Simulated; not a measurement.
## Geometry relaxation of AlH₂O₂

The run: geometry relaxation of AlH₂O₂ (P-3m1, 5 atoms in the cell). Method and program: DFT r2SCAN, scalar-relativistic, plane waves, PAW, no spin polarisation.

The structure was made by swapping elements on the sites of another compound; it need not be a known phase. It belongs to a series of runs on one base structure; here: CaMg2As2 type (P-3m1, No. 164).

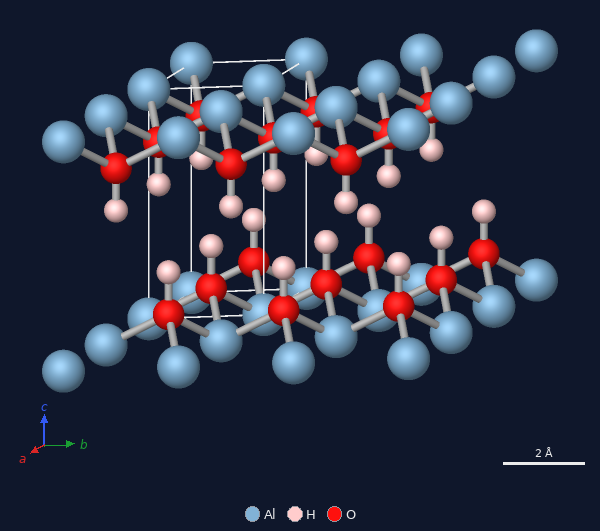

*The starting structure (ball-and-stick view of the cell of the calculation, repeated 3 × 3 × 1, seen at an oblique angle). An atom can appear more than once, as a periodic image.*

**Input**
```yaml
crystal:
  lattice:
    - [2.8896086414, 0.0, 0.0]
    - [-1.4448043207, 2.5024744905, 0.0]
    - [0.0, 0.0, 5.8723200361]
  atoms:
    - { symbol: Al, position: [0.0, 0.0, 0.0] }
    - { symbol: H, position: [0.3333333333, 0.6666666667, 0.3432825273] }
    - { symbol: H, position: [0.6666666667, 0.3333333333, 0.6567174727] }
    - { symbol: O, position: [0.3333333333, 0.6666666667, 0.1593405192] }
    - { symbol: O, position: [0.6666666667, 0.3333333333, 0.8406594808] }
basis:
  ecutwfc: 500
kpoints:
  mp_grid: { grid: [12, 12, 6] }
hamiltonian:
  xc: r2scan
scf:
  occupations: { method: gaussian, width: 0.1 }
output:
  forces: true
  stress: true
  eigenvalues: true
relax:
  adjacent_minimum: "off"
  f_tol: 0.01
  max_steps: 80
  cell: { stress_tol: 0.05 }
```

Machine: 1 thread of Arm Neoverse V2, 24 GiB of memory available, shared host.

Launch command:
```bash
dft run input.yaml --threads 1 --pin off --max-ram 2560MiB --backend cpu --events-out ev --progress --plain --runs-dir out
```

**The program's output**
```
Engine: dft, aarch64-unknown-linux-gnu
Pseudopotentials: kind: paw
Pseudopotential: Al, paw, valence charge 3, recommended cutoff 500 eV (meta_gga), Al.paw
Pseudopotential: H, paw, valence charge 1, recommended cutoff 500 eV (meta_gga), H.paw
Pseudopotential: O, paw, valence charge 6, recommended cutoff 500 eV (meta_gga), O.paw
Functional definition: r2SCAN
  parameter k0 = 0.174
  parameter k1 = 0.065
  parameter a1 = 4.9479
  exchange = r2scan_x(k0 = k0, k1 = k1, a1 = a1)
  correlation = r2scan_c
Crystal: 5 atoms, lattice volume = 42.464 Å³
Basis set: ecut = 500 eV, 1065 PW (Γ), exchange–correlation on 96×96×180 points (64 copies of the dense FFT grid, shifted against one another)
Bands: 14, of which v1, the nominal top of the filled ones, is band 9 counted from 1 (8 counted from 0)
Symmetry: 12 space group operations
Space group: P-3m1 (ITA 164), of the structure as read, at distance tolerance 3.5e-5 Å
k-points: 100 of 864
Non-local potential: Al, projectors of the file, l = 0: 2, l = 1: 2, l = 2: 1
Non-local potential: H, projectors of the file, l = 0: 2, l = 1: 1
Non-local potential: O, projectors of the file, l = 0: 2, l = 1: 2, l = 2: 1
PAW form: soft (Blöchl's): semilocal exchange-correlation on the pseudo side does not see the compensation charge
PAW frozen core: Al, regenerated for the run's functional (the file was generated under x = pbe(κ = 0.804, μ = 0.2195149727645171), c = pbe(β = 0.06672455060314922))
PAW frozen core: O, regenerated for the run's functional (the file was generated under x = pbe(κ = 0.804, μ = 0.2195149727645171), c = pbe(β = 0.06672455060314922))
PAW one-centre angular grid: Al, 302 points (default); XC on 160 Gauss nodes
PAW one-centre angular grid: H, 302 points (default); XC on 160 Gauss nodes
PAW one-centre angular grid: O, 302 points (default); XC on 160 Gauss nodes
Initial density: superposition of atomic densities (neutral atoms: chi_scale 0, normalization atom), corrected by the library's trained network
Initial wavefunctions: pseudopotential atomic-orbital guess
Functional: x = r2scan, c = r2scan; τ floored in thin density (d = 2e-4 eV/Å³)
SCF iter   1: F=—  HF=-1711.269009 eV  |F-HF|=—  |Δ(HF+E_count)|=         —  Δρ=1.32e-2  dr2=1.46e-1  dr2_τ=2.29e-1  ethr=1.77e-3  ⟨swp⟩=5.8  Hψ=8482  notcnv=0
preconditioner: auto → none  [metal: Δε(μ)=0.018 eV  Ē_g=15.355 eV  σ=0.100 eV  W_gap=0.10  n_scr=4 (ndim 8)  ℏωp=20.5 eV  f_vac=0.000  D(μ)=1.01/eV (n_scr^D=2)  sad-step TF]
SCF iter   2: F=—  HF=-1711.455442 eV  |F-HF|=—  |Δ(HF+E_count)|=   1.86e-1  Δρ=9.15e-3  dr2=9.64e-2  dr2_τ=1.27e-3  ethr=8.56e-4  ⟨swp⟩=2.9  Hψ=3456  notcnv=0  defer=115
SCF iter   3: F=—  HF=-1711.442556 eV  |F-HF|=—  |Δ(HF+E_count)|=   1.29e-2  Δρ=6.88e-3  dr2=1.67e-2  dr2_τ=1.43e-3  ethr=5.67e-4  ⟨swp⟩=2.3  Hψ=2324  notcnv=0  defer=115
SCF iter   4: F=—  HF=-1711.441109 eV  |F-HF|=—  |Δ(HF+E_count)|=   1.45e-3  Δρ=1.61e-3  dr2=6.83e-4  dr2_τ=8.81e-5  ethr=9.85e-5  ⟨swp⟩=2.2  Hψ=2791  notcnv=0  defer=115
SCF iter   5: F=—  HF=-1711.441263 eV  |F-HF|=—  |Δ(HF+E_count)|=   1.55e-4  Δρ=4.94e-4  dr2=1.05e-4  dr2_τ=3.65e-6  ethr=4.02e-6  ⟨swp⟩=2.0  Hψ=1943  notcnv=0  defer=115
SCF iter   6: F=—  HF=-1711.441293 eV  |F-HF|=—  |Δ(HF+E_count)|=   2.99e-5  Δρ=8.82e-5  dr2=3.51e-6  dr2_τ=5.63e-8  ethr=6.16e-7  ⟨swp⟩=2.3  Hψ=2031  notcnv=0  defer=115
SCF iter   7: F=—  HF=-1711.441295 eV  |F-HF|=—  |Δ(HF+E_count)|=   2.03e-6  Δρ=1.10e-5  dr2=7.01e-8  dr2_τ=3.88e-9  ethr=5.88e-10  ⟨swp⟩=9.2  Hψ=8149  notcnv=0
SCF iter   8: F=-1711.441295 eV  HF=-1711.441295 eV  |F-HF|=9.23e-11  |Δ(HF+E_count)|=   2.97e-9  Δρ=1.87e-6  dr2=1.80e-9  dr2_τ=4.39e-11  ethr=4.12e-10  ⟨swp⟩=2.7  Hψ=4759  notcnv=0
SCF 1 converged in 8 iterations: F = -1711.441295 eV  dr2 = 1.80e-9
  greatest PAW one-centre occupation: 0.871 electrons in one spin orbital (limit 2), on the O atom at site 4 (counted from 0), in its partial waves of l = 0
relax step   1: F+E_penalty+E_count = -1711.44129520 eV  Δ(F+E_penalty+E_count) = +0.000e0 eV  max|allowed force component| = 1.411e-2 eV/Å  Δτ_max = 0.0000 Å  P = +0.084 GPa  Ω = 42.464 Å³  (8 SCF iters, dr2 threshold 1.00e-7 eV, accepted)
Crystal: 5 atoms, lattice volume = 42.356 Å³
Initial density: handed on by an earlier stage of this run
Initial wavefunctions: those handed on with the density
iter 1 solved again at ethr=7.01e-7 eV; its pass at ethr=3.10e-3 eV (dr2=1.19e-4 eV) is discarded
SCF iter   1: F=—  HF=-1711.441199 eV  |F-HF|=—  |Δ(HF+E_count)|=         —  Δρ=7.09e-4  dr2=1.19e-4  dr2_τ=7.48e-4  ethr=7.01e-7  ⟨swp⟩=2.0  Hψ=8589  notcnv=0
preconditioner: auto → none  [metal: Δε(μ)=0.014 eV  Ē_g=15.414 eV  σ=0.100 eV  W_gap=0.08  n_scr=4 (ndim 8)  ℏωp=20.6 eV  f_vac=0.000  D(μ)=0.99/eV (n_scr^D=2)]
SCF iter   2: F=—  HF=-1711.441314 eV  |F-HF|=—  |Δ(HF+E_count)|=   1.15e-4  Δρ=3.98e-4  dr2=2.62e-5  dr2_τ=4.17e-6  ethr=7.01e-7  ⟨swp⟩=2.4  Hψ=2306  notcnv=0
SCF iter   3: F=—  HF=-1711.441318 eV  |F-HF|=—  |Δ(HF+E_count)|=   4.65e-6  Δρ=1.45e-4  dr2=4.20e-6  dr2_τ=7.00e-7  ethr=1.54e-7  ⟨swp⟩=2.8  Hψ=2215  notcnv=0
SCF iter   4: F=—  HF=-1711.441320 eV  |F-HF|=—  |Δ(HF+E_count)|=   1.57e-6  Δρ=2.10e-5  dr2=5.10e-8  dr2_τ=6.48e-9  ethr=2.47e-8  ⟨swp⟩=2.6  Hψ=2090  notcnv=0
SCF iter   5: F=-1711.441320 eV  HF=-1711.441320 eV  |F-HF|=2.24e-9  |Δ(HF+E_count)|=   5.55e-8  Δρ=3.86e-6  dr2=2.56e-9  dr2_τ=4.30e-10  ethr=1.08e-10  ⟨swp⟩=5.5  Hψ=6249  notcnv=0
SCF 2 converged in 5 iterations: F = -1711.441320 eV  dr2 = 2.56e-9
relax step   2: F+E_penalty+E_count = -1711.44132003 eV  Δ(F+E_penalty+E_count) = -2.483e-5 eV  max|allowed force component| = 1.869e-2 eV/Å  Δτ_max = 0.0058 Å  P = +0.112 GPa  Ω = 42.356 Å³  energy of the carried Pulay correction = +6.432e-5 eV  (5 SCF iters, dr2 threshold 1.84e-8 eV, rejected (line search))
Crystal: 5 atoms, lattice volume = 42.435 Å³
iter 1 solved again at ethr=3.13e-7 eV; its pass at ethr=3.10e-3 eV (dr2=5.31e-5 eV) is discarded
SCF iter   1: F=—  HF=-1711.441268 eV  |F-HF|=—  |Δ(HF+E_count)|=         —  Δρ=4.65e-4  dr2=5.39e-5  dr2_τ=3.33e-4  ethr=3.13e-7  ⟨swp⟩=2.0  Hψ=8564  notcnv=0
preconditioner: auto → none  [metal: Δε(μ)=0.013 eV  Ē_g=15.400 eV  σ=0.100 eV  W_gap=0.07  n_scr=4 (ndim 8)  ℏωp=20.6 eV  f_vac=0.000  D(μ)=0.99/eV (n_scr^D=2)]
SCF iter   2: F=—  HF=-1711.441338 eV  |F-HF|=—  |Δ(HF+E_count)|=   7.06e-5  Δρ=2.53e-4  dr2=1.06e-5  dr2_τ=1.97e-6  ethr=3.13e-7  ⟨swp⟩=2.0  Hψ=2146  notcnv=0
SCF iter   3: F=—  HF=-1711.441339 eV  |F-HF|=—  |Δ(HF+E_count)|=   1.12e-6  Δρ=9.70e-5  dr2=1.73e-6  dr2_τ=2.81e-7  ethr=6.26e-8  ⟨swp⟩=2.8  Hψ=2165  notcnv=0
SCF iter   4: F=—  HF=-1711.441341 eV  |F-HF|=—  |Δ(HF+E_count)|=   1.72e-6  Δρ=1.48e-5  dr2=3.64e-8  dr2_τ=4.06e-9  ethr=1.02e-8  ⟨swp⟩=2.5  Hψ=2088  notcnv=0
SCF iter   5: F=—  HF=-1711.441341 eV  |F-HF|=—  |Δ(HF+E_count)|=   2.11e-8  Δρ=3.95e-6  dr2=2.50e-9  dr2_τ=3.17e-10  ethr=2.14e-10  ⟨swp⟩=2.6  Hψ=2232  notcnv=0
SCF iter   6: F=—  HF=-1711.441341 eV  |F-HF|=—  |Δ(HF+E_count)|=   2.78e-9  Δρ=8.66e-7  dr2=1.34e-10  dr2_τ=2.12e-11  ethr=1.47e-11  ⟨swp⟩=2.0  Hψ=2057  notcnv=0
SCF iter   7: F=-1711.441341 eV  HF=-1711.441341 eV  |F-HF|=7.28e-12  |Δ(HF+E_count)|=  2.30e-10  Δρ=1.58e-7  dr2=8.04e-12  dr2_τ=7.66e-13  ethr=1.00e-12  ⟨swp⟩=4.7  Hψ=4593  notcnv=0
SCF 3 converged in 7 iterations: F = -1711.441341 eV  dr2 = 8.04e-12
relax step   3: F+E_penalty+E_count = -1711.44134122 eV  Δ(F+E_penalty+E_count) = -4.602e-5 eV  max|allowed force component| = 3.417e-3 eV/Å  Δτ_max = 0.0024 Å  P = +0.034 GPa  Ω = 42.435 Å³  energy of the carried Pulay correction = +1.712e-5 eV  (7 SCF iters, accepted)
Crystal: 5 atoms, lattice volume = 42.436 Å³
iter 1 solved again at ethr=8.07e-10 eV; its pass at ethr=3.10e-3 eV (dr2=1.37e-7 eV) is discarded
SCF iter   1: F=—  HF=-1711.441341 eV  |F-HF|=—  |Δ(HF+E_count)|=         —  Δρ=2.36e-5  dr2=1.36e-7  dr2_τ=2.38e-7  ethr=8.07e-10  ⟨swp⟩=2.0  Hψ=7934  notcnv=0
preconditioner: auto → none  [metal: Δε(μ)=0.013 eV  Ē_g=15.403 eV  σ=0.100 eV  W_gap=0.07  n_scr=4 (ndim 8)  ℏωp=20.6 eV  f_vac=0.000  D(μ)=0.99/eV (n_scr^D=2)]
SCF iter   2: F=—  HF=-1711.441341 eV  |F-HF|=—  |Δ(HF+E_count)|=   1.52e-8  Δρ=1.03e-5  dr2=1.84e-8  dr2_τ=2.68e-9  ethr=8.01e-10  ⟨swp⟩=2.5  Hψ=2111  notcnv=0
SCF iter   3: F=-1711.441341 eV  HF=-1711.441341 eV  |F-HF|=1.98e-10  |Δ(HF+E_count)|=   7.04e-9  Δρ=4.00e-6  dr2=2.93e-9  dr2_τ=5.65e-10  ethr=4.15e-11  ⟨swp⟩=4.4  Hψ=4302  notcnv=0
SCF 4 converged in 3 iterations: F = -1711.441341 eV  dr2 = 2.93e-9
relax step   4: F+E_penalty+E_count = -1711.44134148 eV  Δ(F+E_penalty+E_count) = -2.541e-7 eV  max|allowed force component| = 1.058e-3 eV/Å  Δτ_max = 0.0002 Å  P = +0.017 GPa  Ω = 42.436 Å³  energy of the carried Pulay correction = +1.648e-5 eV  (3 SCF iters, dr2 threshold 7.05e-9 eV, accepted)
Initial wavefunctions: pseudopotential atomic-orbital guess (no wavefunctions were taken with the density)
iter 1 solved again at ethr=6.01e-8 eV; its pass at ethr=3.10e-3 eV (dr2=1.02e-5 eV) is discarded
SCF iter   1: F=—  HF=-1711.441316 eV  |F-HF|=—  |Δ(HF+E_count)|=         —  Δρ=6.35e-6  dr2=3.93e-9  dr2_τ=4.40e-9  ethr=6.01e-8  ⟨swp⟩=3.1  Hψ=12648  notcnv=0
SCF iter   2: F=—  HF=-1711.441315 eV  |F-HF|=—  |Δ(HF+E_count)|=   4.54e-7  Δρ=3.25e-6  dr2=7.93e-10  dr2_τ=2.99e-10  ethr=2.31e-11  ⟨swp⟩=2.7  Hψ=2258  notcnv=0
SCF iter   3: F=—  HF=-1711.441315 eV  |F-HF|=—  |Δ(HF+E_count)|=  9.33e-10  Δρ=9.69e-7  dr2=1.99e-10  dr2_τ=4.49e-11  ethr=4.66e-12  ⟨swp⟩=2.3  Hψ=2101  notcnv=0
SCF iter   4: F=-1711.441315 eV  HF=-1711.441315 eV  |F-HF|=2.27e-13  |Δ(HF+E_count)|=  1.32e-11  Δρ=1.09e-7  dr2=3.10e-12  dr2_τ=2.63e-13  ethr=1.00e-12  ⟨swp⟩=5.8  Hψ=5671  notcnv=0
SCF 5 converged in 4 iterations: F = -1711.441315 eV  dr2 = 3.10e-12
relax step   5: F+E_penalty+E_count = -1711.44131529 eV  Δ(F+E_penalty+E_count) = +2.618e-5 eV  max|allowed force component| = 1.061e-3 eV/Å  Δτ_max = 0.0000 Å  P = +0.018 GPa  Ω = 42.436 Å³  stress off target by 4.32e-2 GPa  SCF on the basis re-selected at this cell (its energy is not comparable with the rows above)  (4 SCF iters)
```

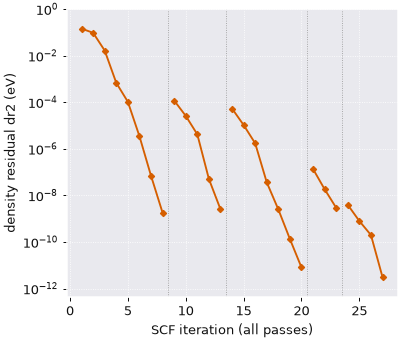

*Convergence of the self-consistent field: density residual dr2 against the SCF iteration. The dotted lines part the SCF passes of the relaxation: geometry steps, rejected trials and re-solves on a re-selected basis.*

The 5 passes take 3 to 8 iterations each, 27 in all.

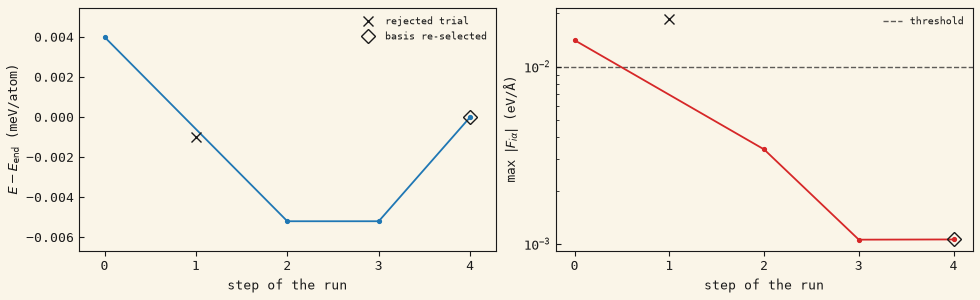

*Progress of the relaxation, step by step (the first geometry is step 0 here and step 1 in the log).*

The atoms keep their places relative to the cell (all moves are under 0.005 Å). The volume changes by −0.1 %, with a = b stay at 2.890 Å, c 5.872 → 5.867 Å (−0.1 %). The space group stays P-3m1 (No. 164). After 3 geometry steps the energy has fallen by next to nothing (0.0 meV per atom). The largest force component goes from 0.014 to 0.0011 eV/Å. The pressure goes from 0.08 to 0.02 GPa. The line search rejected the trial step at point 1 (counted from 0) and went back. A last SCF at the same geometry on a re-selected plane-wave basis shifts the energy by +0.0 meV per atom.

```
basis re-selected at this cell: Δ(F+E_penalty+E_count) = +2.618e-5 eV, ΔP = +0.000 GPa vs the last step (what re-selecting the basis moved, of the pressure what is left beyond the Pulay correction that the steps carried, after the strain that the cell walked since its last selection, with what the two solves' SCF thresholds leave and, on support functions, any second-order correction that the steps lacked; it is no measure of the basis error at this ecutwfc). This SCF's stress stands 4.32e-2 GPa from its target on what of the cell is left free (relax.cell.stress_tol is 5.00e-2 GPa) and its largest allowed force component is 1.06e-3 eV/Å (relax.f_tol is 1.00e-2 eV/Å): within both
SCF converged after 4 iterations
Free energy (F): -1711.441315 eV
Harris-Foulkes:  -1711.441315 eV  (|F-HF|=2.27e-13)
Internal energy: -1711.436360 eV  (E = F + TS)
E sigma→0 (E₀):  -1711.438838 eV
Entropy (-TS):   -0.004955 eV (-0.991 meV/atom)
Fermi energy:    8.387158 eV
--- Per-component energies (eV) ---
  E_band       = -90.015693
  E_kinetic    = 410.279452
  E_local      = -1142.497799  (includes V_loc(G=0)·N_el)
  E_nonlocal   = 106.051444
  E_hartree    = 434.856202
  E_xc         = -202.579975
  E_vxc        = -270.436037  (∫ρ·V_xc dr)
  E_paw        = -795.223215  (= ΣΔE_a)
  E_vpaw       = -80.075992  (= ΣTr[D̂ρ^β])
  E_aug_tail   = 0.001414  (compensation charges beyond the density's cutoff)
  E_vtau       = 16.949477  (kinetic-family band-sum trace: ∫τ·v_τ [+ j·A + Jᵃ·Aᵃ] dr)
  E_ewald      = -522.199893
  E_core_change = -0.123990  (= ΣΔE_core)
  E_smearing   = -0.004955  (= −TS)
  E_closure    = -0.000000  (closes the sum)
  Σ components = -1711.441315   (vs F -1711.441315, Δ=0.00e0)
--- Forces (eV/Å), atoms counted from 1 ---
  atom   1  Al    -0.00000000    -0.00000000     0.00000000
  atom   2  H     -0.00000000     0.00000000     0.00106070
  atom   3  H      0.00000000    -0.00000000    -0.00106070
  atom   4  O      0.00000000    -0.00000000     0.00036397
  atom   5  O     -0.00000000     0.00000000    -0.00036397
  max |Σ_I F_I| component: 1.39e-17 eV/Å
--- Stress (GPa, compression-positive) ---
        0.004752      -0.000000      -0.000000
       -0.000000       0.004752       0.000000
       -0.000000       0.000000       0.043203
  P = ⅓ Tr σ = 0.0176 GPa (0.176 kbar)
--- Band table (eV; the first three rows and the last of 100) ---
  k-point 0: bands = ["-18.9428", "-17.1223", "-6.0272", "-2.3651", "-0.3683", "-0.3683", "0.6018", "0.6018", "5.2554", "10.5643", "11.2493", "14.1064", "18.2550", "18.2550"]
  k-point 1: bands = ["-18.9374", "-17.1324", "-5.9394", "-2.5327", "-0.3677", "-0.3677", "0.6011", "0.6011", "5.5309", "10.4119", "10.9240", "14.4119", "18.2485", "18.2485"]
  k-point 2: bands = ["-18.9265", "-17.1529", "-5.7408", "-2.8801", "-0.3665", "-0.3665", "0.5997", "0.5997", "6.1804", "9.6455", "10.7831", "14.8412", "18.2358", "18.2358"]
  k-point 99: bands = ["-17.1237", "-17.1237", "-4.5114", "-4.5114", "-3.7258", "-1.3555", "-1.2333", "-1.2333", "11.1371", "11.1371", "13.4956", "14.4614", "15.9229", "15.9229"]
--- Relaxed structure (4 steps of the walk, 3 accepted, 1 SCFs on fresh bases) ---
  F+E_penalty+E_count = -1711.44131529 eV   max|allowed force component| = 1.061e-3 eV/Å   (the final SCF, on the basis selected at the relaxed cell)
  cell:  # Å, volume = 42.4360 Å³
    - [2.8899104317713316, 2.126892053982946e-34, -2.8085029733724014e-19]
    - [-1.4449552158856658, 2.5027358485756293, 1.4042514866862173e-19]
    - [-5.7074954876302825e-19, -3.457849798523174e-33, 5.867254620829446]
  atoms:
    - { symbol: Al, position: [-1.553367489772286e-35, 5.451405728479767e-36, -2.3078658984447115e-22] }
    - { symbol: H, position: [0.3333333333333333, 0.6666666666666666, 0.34372977054407267] }
    - { symbol: H, position: [0.6666666666666666, 0.3333333333333333, 0.6562702294559274] }
    - { symbol: O, position: [0.3333333333333333, 0.6666666666666666, 0.15951557209693581] }
    - { symbol: O, position: [0.6666666666666666, 0.3333333333333333, 0.8404844279030643] }
```

**Trajectory as extended XYZ (Å, eV, eV/Å), 5 frames, from step=1 to step=5**
```
5
Lattice="2.8896 0.0000 0.0000 -1.4448 2.5025 0.0000 0.0000 0.0000 5.8723" Properties=species:S:1:pos:R:3:forces:R:3 step=1 energy=-1711.44130 pressure_GPa=0.08
Al    0.0000    0.0000    0.0000    0.0000   0.0000   0.0000
H     0.0000    1.6683    2.0159    0.0000   0.0000   0.0141
H     1.4448    0.8342    3.8565    0.0000   0.0000  -0.0141
O     0.0000    1.6683    0.9357    0.0000   0.0000  -0.0005
O     1.4448    0.8342    4.9366    0.0000   0.0000   0.0005
5
Lattice="2.8897 0.0000 0.0000 -1.4448 2.5025 0.0000 0.0000 0.0000 5.8571" Properties=species:S:1:pos:R:3:forces:R:3 step=2 energy=-1711.44132 pressure_GPa=0.11 accepted=F
Al    0.0000    0.0000    0.0000    0.0000   0.0000   0.0000
H     0.0000    1.6683    2.0165    0.0000   0.0000   0.0082
H     1.4448    0.8342    3.8406    0.0000   0.0000  -0.0082
O     0.0000    1.6683    0.9360    0.0000   0.0000  -0.0187
O     1.4448    0.8342    4.9211    0.0000   0.0000   0.0187
5
Lattice="2.8899 0.0000 0.0000 -1.4449 2.5027 0.0000 0.0000 0.0000 5.8673" Properties=species:S:1:pos:R:3:forces:R:3 step=3 energy=-1711.44134 pressure_GPa=0.03
Al    0.0000    0.0000    0.0000    0.0000   0.0000   0.0000
H     0.0000    1.6685    2.0166    0.0000   0.0000   0.0034
H     1.4449    0.8342    3.8507    0.0000   0.0000  -0.0034
O     0.0000    1.6685    0.9359    0.0000   0.0000  -0.0006
O     1.4449    0.8342    4.9314    0.0000   0.0000   0.0006
5
Lattice="2.8899 0.0000 0.0000 -1.4450 2.5027 0.0000 0.0000 0.0000 5.8673" Properties=species:S:1:pos:R:3:forces:R:3 step=4 energy=-1711.44134 pressure_GPa=0.02
Al    0.0000    0.0000    0.0000    0.0000   0.0000   0.0000
H     0.0000    1.6685    2.0168    0.0000   0.0000   0.0011
H     1.4450    0.8342    3.8505    0.0000   0.0000  -0.0011
O     0.0000    1.6685    0.9359    0.0000   0.0000   0.0004
O     1.4450    0.8342    4.9313    0.0000   0.0000  -0.0004
5
Lattice="2.8899 0.0000 0.0000 -1.4450 2.5027 0.0000 0.0000 0.0000 5.8673" Properties=species:S:1:pos:R:3:forces:R:3 step=5 energy=-1711.44132 pressure_GPa=0.02
Al    0.0000    0.0000    0.0000    0.0000   0.0000   0.0000
H     0.0000    1.6685    2.0168    0.0000   0.0000   0.0011
H     1.4450    0.8342    3.8505    0.0000   0.0000  -0.0011
O     0.0000    1.6685    0.9359    0.0000   0.0000   0.0004
O     1.4450    0.8342    4.9313    0.0000   0.0000  -0.0004
```

**Key numbers**

| quantity | value |
| --- | --- |
| outcome | converged |
| space group (tolerance 0.01 Å) | P-3m1 (164) |
| electrons treated | 17 |
| free energy | −1711.4413 eV |
| Fermi energy | 8.387 eV |
| gap on the k-point mesh | none (metallic) |
| pressure | 0.02 GPa |
| final volume | 42.44 Å³ |
| largest force (length of the vector) at the end | 0.001 eV/Å |
| final cell | a = 2.890 Å, b = 2.890 Å, c = 5.867 Å, α = 90.00°, β = 90.00°, γ = 120.00° |
| wall time | 32 s |
| peak memory | 0.47 GiB |

The cell holds an odd number of electrons but the run has no spin polarisation, so a band is left half filled.
